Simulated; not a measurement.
## 2H-CrTe2 monolayer in a perpendicular field

Wanted: the out-of-plane response of the 2H-CrTe2 monolayer. A positive field points along +c.

Method: plane-wave DFT, PBE-D3(BJ), built-in PAW (set soft_1); PAW set soft_1.

### 1. Starting point

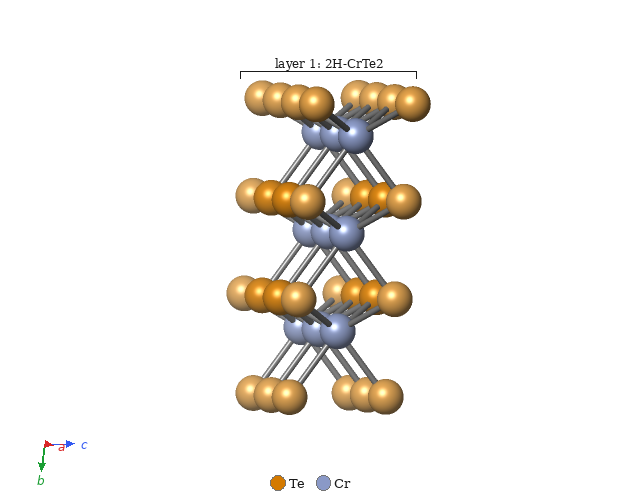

The cell as given, from the side, with the c axis across the page (tellurium orange, chromium light blue). 2×2×1 cells are drawn. Some periodic images of atoms are drawn too.

The cell holds 3 atoms: 2 Te and 1 Cr. Cell: a = 3.690 Å, b = 3.690 Å, c = 37.355 Å, α = 90.0°, β = 90.0°, γ = 120.0°. Vacuum lies along c.

### 2. Relaxing the slab

The starting cell is a guess, so the in-plane lattice and the atoms are relaxed first, with the slab cut off from its images along the normal.

Contents of input.yaml:

```yaml
crystal:
  lattice:
    - [3.69, 0.0, 0.0]
    - [-1.845, 3.19563374, 0.0]
    - [0.0, 0.0, 37.3553769996]
  atoms:
    - { symbol: Te, position: [0.3333333333, 0.6666666667, 0.4577654242] }
    - { symbol: Cr, position: [0.0, 0.0, 0.5] }
    - { symbol: Te, position: [0.3333333333, 0.6666666667, 0.5422345758] }
  periodic: [true, true, false]
kpoints:
  mp_grid: { grid: [12, 12, 1] }
hamiltonian:
  xc: pbe
  dispersion: d3bj
  pseudopotentials: { kind: paw, paw: { folder: soft_1 } }
scf:
  occupations: { method: fermi_dirac, width: 0.05 }
  convergence: { dr2_threshold: 1.0e-09 }
relax:
  f_tol: 0.004
  max_steps: 90
  cell: {}
output:
  write_potential: true
  write_density: true
  volumetric_format: npy
```

Run with:

```sh
$ dft run input.yaml --threads 2 --pin off --max-ram 3072MiB --backend cpu --events-out ev --progress --plain --runs-dir out
```

Numbers of over 12 decimals in the logs are rounded to 6 here.

The log of the run:

```text
Warning: relax.cell: scf.convergence.dr2_threshold = 1e-9 eV is looser than the 1.73346332525e-10 eV advised for a relaxation that steers and ends on the stress (1e-10 eV for each atom of the cell: 3, times the square of relax.cell.stress_2d_tol = 0.05 N/m over 13.2 Å (the atoms' height at the walk's start and 5 Å past either face), 3.801e-2 GPa, over a crystal's default 0.05). What an SCF threshold leaves in a stress goes as its square root, and in the free energy as the threshold itself, and one threshold admits the most on a small cell: [figures from the program's tests cut] Set scf.convergence.dr2_threshold to 1.73346332525e-10 eV or tighter. [rest of the remark cut]
Engine: dft, aarch64-unknown-linux-gnu
Pseudopotentials: kind: paw
Pseudopotential: Te, paw, valence charge 16, recommended cutoff 420 eV (normal), soft_1/Te.paw
Pseudopotential: Cr, paw, valence charge 14, recommended cutoff 420 eV (normal), soft_1/Cr.paw
Functional definition: PBE
  parameter kappa = 0.804
  parameter beta = 0.066725
  exchange = pbe_x(kappa = kappa, mu = beta*pi^2/3)
  correlation = pbe_c(beta = beta)
Crystal: 3 atoms, lattice volume = 440.490 Å³
Basis set: ecut = 420 eV, 8669 PW (Γ), exchange–correlation on 50×50×500 points (8 copies of the dense FFT grid, shifted against one another)
Bands: 28, of which v1, the nominal top of the filled ones, is band 23 counted from 1 (22 counted from 0)
Symmetry: 12 space group operations
Space group: P-6m2 (ITA 187), of the structure as read, at distance tolerance 7.6e-5 Å
k-points: 19 of 144 (time reversal used)
Non-local potential: Te, projectors of the file, l = 0: 2, l = 1: 2, l = 2: 2, l = 3: 1
Non-local potential: Cr, projectors of the file, l = 0: 3, l = 1: 2, l = 2: 3, l = 3: 1
PAW form: soft (Blöchl's): semilocal exchange-correlation on the pseudo side does not see the compensation charge
PAW one-centre angular grid: Te, 590 points (default); XC on 64 Gauss nodes
PAW one-centre angular grid: Cr, 590 points (default); XC on 64 Gauss nodes
Initial density: superposition of atomic densities (neutral atoms: chi_scale 0, normalization atom)
Initial wavefunctions: pseudopotential atomic-orbital guess
Functional: x = pbe(κ = 0.804, μ = 0.219515), c = pbe(β = 0.066725)
SCF iter   1: F=—  HF=-17340.887466 eV  |F-HF|=—  |Δ(HF+E_count)|=         —  Δρ=5.63e-2  dr2=1.71e1  ethr=3.10e-3  ⟨swp⟩=17.7  Hψ=3951  notcnv=0
preconditioner: auto → LDOS  [insulator: Δε(μ)=0.124 eV  Ē_g=7.158 eV  σ=0.050 eV  W_gap=0.54  n_scr=22 (ndim 8)  ℏωp=7.5 eV  f_vac=0.796  D(μ)=0.31/eV (n_scr^D=4)  ε∞_Penn≈2.1  β→1.0]
SCF iter   2: F=—  HF=-17394.429584 eV  |F-HF|=—  |Δ(HF+E_count)|=    5.35e1  Δρ=2.67e-1  dr2=4.04e2  ethr=3.10e-3  ⟨swp⟩=6.9  Hψ=2195  notcnv=0  defer=1  recentre
SCF iter   3: F=—  HF=-17339.138878 eV  |F-HF|=—  |Δ(HF+E_count)|=    5.53e1  Δρ=1.60e-2  dr2=9.98e-1  ethr=3.10e-3  ⟨swp⟩=5.9  Hψ=1905  notcnv=0  defer=6
SCF iter   4: F=—  HF=-17339.039514 eV  |F-HF|=—  |Δ(HF+E_count)|=   9.94e-2  Δρ=5.96e-3  dr2=2.81e-1  ethr=2.17e-3  ⟨swp⟩=4.2  Hψ=1446  notcnv=0  defer=3
SCF iter   5: F=—  HF=-17338.950017 eV  |F-HF|=—  |Δ(HF+E_count)|=   8.95e-2  Δρ=1.23e-3  dr2=1.40e-2  ethr=6.11e-4  ⟨swp⟩=4.5  Hψ=1505  notcnv=0  defer=3
SCF iter   6: F=—  HF=-17338.947047 eV  |F-HF|=—  |Δ(HF+E_count)|=   2.97e-3  Δρ=5.92e-4  dr2=2.35e-3  ethr=3.04e-5  ⟨swp⟩=4.6  Hψ=1425  notcnv=0  defer=3
SCF iter   7: F=—  HF=-17338.946696 eV  |F-HF|=—  |Δ(HF+E_count)|=   3.50e-4  Δρ=2.57e-4  dr2=1.56e-4  ethr=5.10e-6  ⟨swp⟩=3.9  Hψ=1028  notcnv=0  defer=5
SCF iter   8: F=—  HF=-17338.946677 eV  |F-HF|=—  |Δ(HF+E_count)|=   1.97e-5  Δρ=6.48e-5  dr2=1.72e-5  ethr=3.40e-7  ⟨swp⟩=3.2  Hψ=1144  notcnv=0  defer=4
SCF iter   9: F=—  HF=-17338.946687 eV  |F-HF|=—  |Δ(HF+E_count)|=   1.06e-5  Δρ=7.57e-6  dr2=2.19e-7  ethr=3.75e-8  ⟨swp⟩=2.3  Hψ=724  notcnv=0  defer=3
SCF iter  10: F=—  HF=-17338.946663 eV  |F-HF|=—  |Δ(HF+E_count)|=   2.38e-5  Δρ=4.43e-6  dr2=9.24e-8  ethr=4.76e-10  ⟨swp⟩=4.0  Hψ=1249  notcnv=0  defer=3
SCF iter  11: F=—  HF=-17338.946663 eV  |F-HF|=—  |Δ(HF+E_count)|=   1.68e-8  Δρ=1.06e-6  dr2=6.22e-9  ethr=2.01e-10  ⟨swp⟩=2.6  Hψ=688  notcnv=0  defer=3
SCF iter  12: F=-17338.946663 eV  HF=-17338.946663 eV  |F-HF|=3.13e-9  |Δ(HF+E_count)|=   8.99e-9  Δρ=1.35e-7  dr2=1.46e-10  ethr=2.17e-12  ⟨swp⟩=12.9  Hψ=4173  notcnv=0
SCF 1 converged in 12 iterations: F = -17338.946663 eV  dr2 = 1.46e-10
  greatest PAW one-centre occupation: 1.000 electrons in one spin orbital (limit 2), on the Cr atom at site 1 (counted from 0), in its partial waves of l = 0
relax step   1: F+E_penalty+E_count = -17338.94666339 eV  Δ(F+E_penalty+E_count) = +0.000e0 eV  max|allowed force component| = 8.065e-1 eV/Å  Δτ_max = 0.0000 Å  P = -4.869 N/m  Ω = 440.490 Å³  fix = [c, alpha, beta]  reactions: c -0.000 N/m  (12 SCF iters, accepted)
Crystal: 3 atoms, lattice volume = 414.141 Å³
Basis set: ecut = 420 eV, 7955 PW (Γ), exchange–correlation on 50×50×500 points (8 copies of the dense FFT grid, shifted against one another)
Initial density: handed on by an earlier stage of this run
Initial wavefunctions: those handed on with the density
iter 1 solved again at ethr=9.46e-4 eV; its pass at ethr=3.10e-3 eV (dr2=4.35e-1 eV) is discarded
SCF iter   1: F=—  HF=-17339.135740 eV  |F-HF|=—  |Δ(HF+E_count)|=         —  Δρ=9.14e-3  dr2=4.42e-1  ethr=9.46e-4  ⟨swp⟩=2.0  Hψ=4178  notcnv=0
preconditioner: auto → Resta (q_TF=auto, 1.892 Å⁻¹)  ε∞=2.5  [insulator: Δε(μ)=0.567 eV  Ē_g=6.235 eV  σ=0.050 eV  W_gap=0.99  n_scr=22 (ndim 8)  ℏωp=7.7 eV  f_vac=0.787  D(μ)=0.01/eV (n_scr^D=0)  ε∞_Penn≈2.5  vacuum switching on, ρ_ref=2.8e-3 e/Å³]
SCF iter   2: F=—  HF=-17339.557197 eV  |F-HF|=—  |Δ(HF+E_count)|=   4.21e-1  Δρ=3.47e-2  dr2=7.99e0  ethr=9.46e-4  ⟨swp⟩=3.7  Hψ=1202  notcnv=0  recentre
preconditioner: auto → LDOS  [insulator: Δε(μ)=0.427 eV  Ē_g=5.960 eV  σ=0.050 eV  W_gap=0.97  n_scr=22 (ndim 8)  ℏωp=7.7 eV  f_vac=0.788  D(μ)=0.07/eV (n_scr^D=2)  ε∞_Penn≈2.7  β→1.0]
SCF iter   3: F=—  HF=-17339.114238 eV  |F-HF|=—  |Δ(HF+E_count)|=   4.43e-1  Δρ=6.80e-3  dr2=2.59e-1  ethr=9.46e-4  ⟨swp⟩=4.1  Hψ=1447  notcnv=0  defer=4
SCF iter   4: F=—  HF=-17339.098050 eV  |F-HF|=—  |Δ(HF+E_count)|=   1.62e-2  Δρ=1.51e-3  dr2=8.33e-3  ethr=5.62e-4  ⟨swp⟩=2.2  Hψ=757  notcnv=0  defer=4
SCF iter   5: F=—  HF=-17339.096579 eV  |F-HF|=—  |Δ(HF+E_count)|=   1.47e-3  Δρ=2.50e-4  dr2=1.49e-4  ethr=1.81e-5  ⟨swp⟩=3.5  Hψ=1016  notcnv=0  defer=4
SCF iter   6: F=—  HF=-17339.096545 eV  |F-HF|=—  |Δ(HF+E_count)|=   3.39e-5  Δρ=8.84e-5  dr2=5.59e-5  ethr=3.25e-7  ⟨swp⟩=4.5  Hψ=1249  notcnv=0  defer=4
[...]
relax step  16: F+E_penalty+E_count = -17339.31341349 eV  Δ(F+E_penalty+E_count) = -3.920e-4 eV  max|allowed force component| = 1.783e-2 eV/Å  Δτ_max = 0.0001 Å  P = -0.106 N/m  Ω = 393.821 Å³  energy of the carried Pulay correction = +1.952e-3 eV  fix = [c, alpha, beta]  reactions: c -0.000 N/m  (7 SCF iters, accepted)
relax step  17: F+E_penalty+E_count = -17339.31344873 eV  Δ(F+E_penalty+E_count) = -3.524e-5 eV  max|allowed force component| = 2.122e-2 eV/Å  Δτ_max = 0.0005 Å  P = -0.026 N/m  Ω = 393.717 Å³  energy of the carried Pulay correction = +1.957e-3 eV  fix = [c, alpha, beta]  reactions: c -0.000 N/m  (7 SCF iters, accepted)
relax step  18: F+E_penalty+E_count = -17339.31351664 eV  Δ(F+E_penalty+E_count) = -6.791e-5 eV  max|allowed force component| = 1.097e-2 eV/Å  Δτ_max = 0.0020 Å  P = +0.064 N/m  Ω = 393.424 Å³  energy of the carried Pulay correction = +1.970e-3 eV  fix = [c, alpha, beta]  reactions: c +0.000 N/m  (8 SCF iters, accepted)
relax step  19: F+E_penalty+E_count = -17339.31352093 eV  Δ(F+E_penalty+E_count) = -4.294e-6 eV  max|allowed force component| = 1.865e-3 eV/Å  Δτ_max = 0.0005 Å  P = -0.016 N/m  Ω = 393.407 Å³  energy of the carried Pulay correction = +1.970e-3 eV  fix = [c, alpha, beta]  reactions: c -0.000 N/m  (5 SCF iters, accepted)
Basis set: ecut = 420 eV, 7691 PW (Γ), exchange–correlation on 48×48×500 points (8 copies of the dense FFT grid, shifted against one another)
Initial wavefunctions: pseudopotential atomic-orbital guess (no wavefunctions were taken with the density)
iter 1 solved again at ethr=3.01e-6 eV; its pass at ethr=3.10e-3 eV (dr2=1.38e-3 eV) is discarded
SCF iter   1: F=—  HF=-17339.311539 eV  |F-HF|=—  |Δ(HF+E_count)|=         —  Δρ=5.52e-5  dr2=2.97e-6  ethr=3.01e-6  ⟨swp⟩=5.9  Hψ=5784  notcnv=0
eigensolver tolerance schedule: the retry pair's looser diagonalisation over-reported the residual by 465.47 of it (diagonalisation noise at 0.83 of the residual, at the tolerance the schedule requests for it); recorded, not acted on — ethr = c·dr2/N_el stays at c = 1.0e-1
SCF iter   2: F=—  HF=-17339.311548 eV  |F-HF|=—  |Δ(HF+E_count)|=   9.33e-6  Δρ=6.23e-5  dr2=1.51e-5  ethr=6.45e-9  ⟨swp⟩=4.1  Hψ=1359  notcnv=0
SCF iter   3: F=—  HF=-17339.311556 eV  |F-HF|=—  |Δ(HF+E_count)|=   7.87e-6  Δρ=1.26e-4  dr2=1.08e-4  ethr=6.45e-9  ⟨swp⟩=3.5  Hψ=1112  notcnv=0  recentre
SCF iter   4: F=—  HF=-17339.311549 eV  |F-HF|=—  |Δ(HF+E_count)|=   7.30e-6  Δρ=1.14e-5  dr2=3.07e-7  ethr=6.45e-9  ⟨swp⟩=3.2  Hψ=1143  notcnv=0
SCF iter   5: F=—  HF=-17339.311549 eV  |F-HF|=—  |Δ(HF+E_count)|=   4.12e-8  Δρ=2.01e-6  dr2=1.16e-8  ethr=6.68e-10  ⟨swp⟩=3.2  Hψ=858  notcnv=0
SCF iter   6: F=—  HF=-17339.311549 eV  |F-HF|=—  |Δ(HF+E_count)|=   3.89e-9  Δρ=7.93e-7  dr2=1.38e-9  ethr=2.52e-11  ⟨swp⟩=4.1  Hψ=1294  notcnv=0
SCF iter   7: F=-17339.311549 eV  HF=-17339.311549 eV  |F-HF|=8.73e-11  |Δ(HF+E_count)|=  1.46e-10  Δρ=2.67e-7  dr2=3.53e-10  ethr=2.17e-12  ⟨swp⟩=16.1  Hψ=4292  notcnv=0
WARN: dispersion: an atom stands within reach of a switch of its C6 between two reference coordination numbers of its element: through that C6 alone, e_disp changes by 0.025 eV or more while the distances to its neighbours run over a stretch of 0.05 Å that contains this geometry (sites counted from 0 in the run's list of atoms or, in a supercell that it derives, in that cell's: here a list of 3) — site 1 (Cr): coordination number 6.168 (about 5.97 to 6.37 with every neighbour 0.05 Å farther or nearer), switch near 6.223 between the references 1.827 (weight 0.98) and 10.619 (weight 0.02), e_disp changing by some 0.20 eV. [rest of the remark cut]
SCF 20 converged in 7 iterations: F = -17339.311549 eV  dr2 = 3.53e-10
relax step  20: F+E_penalty+E_count = -17339.31154897 eV  Δ(F+E_penalty+E_count) = +1.972e-3 eV  max|allowed force component| = 1.016e-3 eV/Å  Δτ_max = 0.0000 Å  P = -0.017 N/m  Ω = 393.407 Å³  fix = [c, alpha, beta]  reactions: c -0.000 N/m  stress off target by 1.67e-2 N/m on what of the cell is left free  SCF on the basis re-selected at this cell (its energy is not comparable with the rows above)  (7 SCF iters)
basis re-selected at this cell: Δ(F+E_penalty+E_count) = +1.972e-3 eV, ΔP = -0.001 N/m vs the last step (what re-selecting the basis moved, of the pressure what is left beyond the Pulay correction that the steps carried, after the strain that the cell walked since its last selection, with what the two solves' SCF thresholds leave and, on support functions, any second-order correction that the steps lacked; it is no measure of the basis error at this ecutwfc). The dense FFT grid was sized anew with the basis: this SCF ran on 24×24×250 points, the steps before it on 25×25×250, so part of this shift can come from that change (see relax.cell in the input reference). [rest of the remark cut]
WARN: The output density's exchange-correlation potential varies sharply where the density is thin. Do not read a vacuum level from v_tot or v_xc, or from such a field of the output density. On a cell that repeats whose density bears no net charge and no dipole along the vacuum's axis use v_es (v_loc + v_h of the components); under efield.dipole_correction with no amplitude use v_es + v_field, which holds any externa [...]
SCF converged after 7 iterations
Free energy (F): -17339.311549 eV
Harris-Foulkes:  -17339.311549 eV  (|F-HF|=8.73e-11)
Internal energy: -17339.311306 eV  (E = F + TS)
E sigma→0 (E₀):  -17339.311427 eV
Entropy (-TS):   -0.000243 eV (-0.081 meV/atom)
Fermi energy:    -4.547484 eV
--- Per-component energies (eV) ---
  E_band       = -1428.465277
  E_kinetic    = 648.600179
  E_local      = -142554.367236  (includes V_loc(G=0)·N_el)
  E_nonlocal   = 175.927616
  E_hartree    = 70858.822506
  E_xc         = -360.357533
  E_vxc        = -350.754077  (∫ρ·V_xc dr)
  E_paw        = -10563.357286  (= ΣΔE_a)
  E_vpaw       = -1065.515556  (= ΣTr[D̂ρ^β])
  E_aug_tail   = 0.000940  (compensation charges beyond the density's cutoff)
  E_ewald      = 64456.644651
  E_disp       = -1.225143  (pairwise vdW)
  E_smearing   = -0.000243  (= −TS)
  E_closure    = 0.000000  (closes the sum)
  Σ components = -17339.311549   (vs F -17339.311549, Δ=0.00e0)
--- Forces (eV/Å), atoms counted from 1 ---
  atom   1  Te    -0.00000000     0.00000000     0.00101610
  atom   2  Cr     0.00000000     0.00000000     0.00000000
  atom   3  Te    -0.00000000     0.00000000    -0.00101610
  max |Σ_I F_I| component: 3.29e-16 eV/Å
--- 2D stress c σ (N/m, compression-positive) ---
       -0.016681       0.000000       0.000000
        0.000000      -0.016681      -0.000000
        0.000000      -0.000000      -0.000000
  P = ½ c Tr σ = -0.0167 N/m
--- Band table (eV; the first three rows and the last of 19) ---
  k-point 0: bands = [... 19 lower, -6.0289, -5.4476, -5.4476, -5.0715, -1.7452, -1.7452, -1.7423, -1.7423, ... 1 higher]
  k-point 1: bands = [... 19 lower, -5.9872, -5.5374, -5.4691, -5.0801, -2.3280, -2.2657, -1.9756, -1.7625, ... 1 higher]
  k-point 2: bands = [... 19 lower, -5.8691, -5.7712, -5.6625, -5.1415, -3.2349, -3.0459, -2.5116, -1.8067, ... 1 higher]
  k-point 18: bands = [... 19 lower, -8.0950, -7.6679, -6.0832, -4.8120, -4.2860, -3.5551, -3.3797, -1.8445, ... 1 higher]
  the weakly bound empty levels are not read free of the cell's end (no_gap_told)
--- Relaxed structure (19 steps of the walk, 13 accepted, 1 SCFs on fresh bases) ---
  F+E_penalty+E_count = -17339.31154897 eV   max|allowed force component| = 1.016e-3 eV/Å   (the final SCF, on the basis selected at the relaxed cell)
  cell:  # Å, volume = 393.4066 Å³
    - [3.487217, -1.1256721275971526e-17, 0]
    - [-1.743608, 3.020018, 0]
    - [0, 0, 37.3553769996]
  atoms:
    - { symbol: Te, position: [0.333333, 0.666667, 0.454148] }
    - { symbol: Cr, position: [0, -2.878355989888597e-17, 0.500000] }
    - { symbol: Te, position: [0.333333, 0.666667, 0.545852] }
```

Run time: 3.2 min. Hardware: 2 threads of Arm Neoverse V2, shared host; peak memory 0.66 GiB.

Step by step:

| step | energy less that of the first step (eV) | largest force component (eV/Å) | volume (Å³) |
| --- | --- | --- | --- |
| 1 | 0.0000 | 0.8065 | 440.49 |
| 2 | -0.1499 | 1.1134 | 414.14 |
| 3 | -0.3320 | 0.4662 | 400.05 |
| 4 | -0.1835 | 0.1861 | 375.95 |
| 5 | -0.2153 | 1.2911 | 388.20 |
| 6 | -0.3493 | 0.2591 | 399.02 |
| 7 | -0.1904 | 0.0429 | 383.95 |
| 8 | -0.3288 | 1.9188 | 391.62 |
| 9 | -0.3546 | 0.2594 | 397.64 |
| 10 | -0.2300 | 1.7166 | 387.70 |
| 11 | -0.3599 | 0.2228 | 396.41 |
| 12 | -0.3409 | 1.5300 | 391.25 |
| 13 | -0.3626 | 0.1933 | 395.62 |
| 14 | -0.3653 | 0.2653 | 393.02 |
| 15 | -0.3664 | 0.0566 | 394.28 |
| 16 | -0.3668 | 0.0178 | 393.82 |
| 17 | -0.3668 | 0.0212 | 393.72 |
| 18 | -0.3669 | 0.0110 | 393.42 |
| 19 | -0.3669 | 0.0019 | 393.41 |
| 20* | -0.3649 | 0.0010 | 393.41 |

Relaxation steps marked * repeat the geometry before them on a plane-wave basis chosen anew for their cell, so energy and pressure can jump there. Relaxation steps 4, 5, 7, 8, 10, 12 were tried and not accepted.

Forces are held to the 12 operations that the run works with; a distortion that breaks them can't arise in this run.

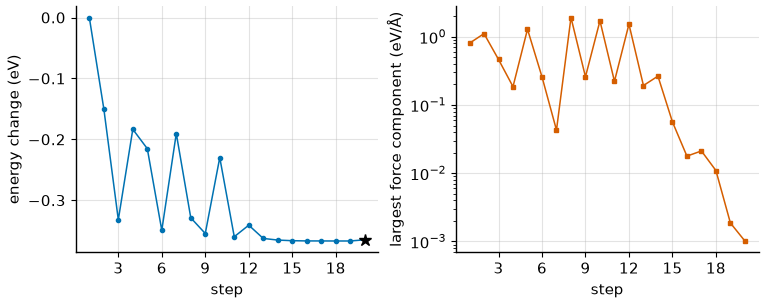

Energy and largest force along the relaxation. Stars mark steps on a basis chosen anew.

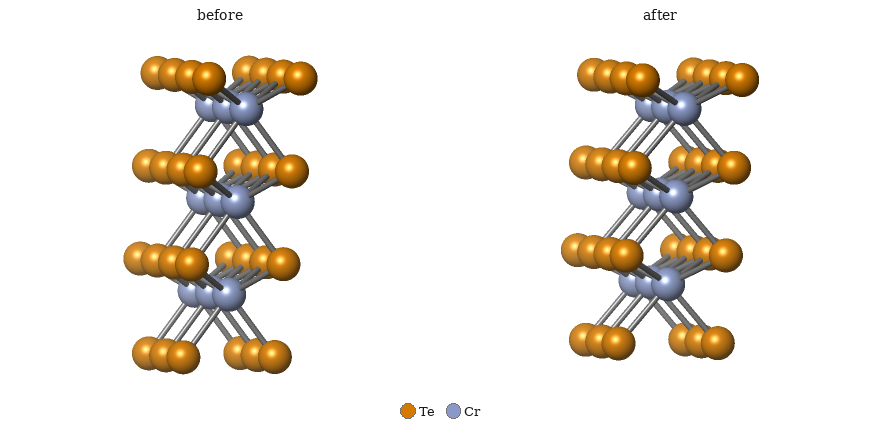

Before and after, at one scale.

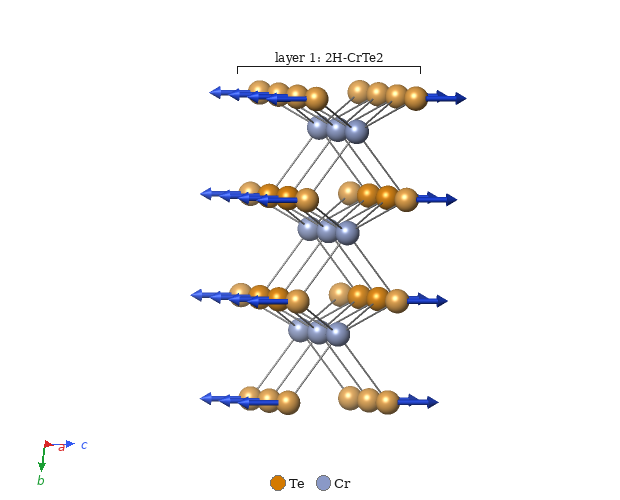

Displacements in the relaxation, exaggerated, measured against the changing cell; the longest in the cell stands for 0.14 Å. 2×2×1 cells are drawn. Some periodic images of atoms are drawn too.

| cell as run | before | after | change |
| --- | --- | --- | --- |
| a (Å) | 3.690 | 3.487 | -5.5 % |
| b (Å) | 3.690 | 3.487 | -5.5 % |

The atoms that moved most (Å, along periodic axes as changes of fractional coordinates times the final cell, across vacuum about the mean position):

| atom | dx | dy | dz | length |
| --- | --- | --- | --- | --- |
| Te3 | 0.000 | 0.000 | 0.135 | 0.135 |
| Te1 | 0.000 | 0.000 | -0.135 | 0.135 |

The relaxed structure:

```xyz
3
Lattice="3.4872 0.0000 0.0000 -1.7436 3.0200 0.0000 0.0000 0.0000 37.3554" Properties=species:S:1:pos:R:3
Te    0.0000    2.0133   16.9649
Cr    0.0000    0.0000   18.6777
Te    0.0000    2.0133   20.3905
```

This step gave:

```
energy at zero smearing : -17339.3114 eV
```

The lattice constant a goes from 3.690 to 3.487 Å.

(Part 1 of 2 ends here.)

[Logs are printed without paths, hosts, clocks, repeated set-up lines and the standing remarks that a program may print on its own settings, such as how far it seeks lower states.]

[Hosts, paths, dates, database ids (printed as entryN), source tags and the programs' standing remarks are cut or masked in the printed files.]

[Maps of the electrostatic potential energy from the program leave out the sawtooth potential of an applied field or a dipole correction, so their vacuum need not be flat; planar profiles and work functions include it.]
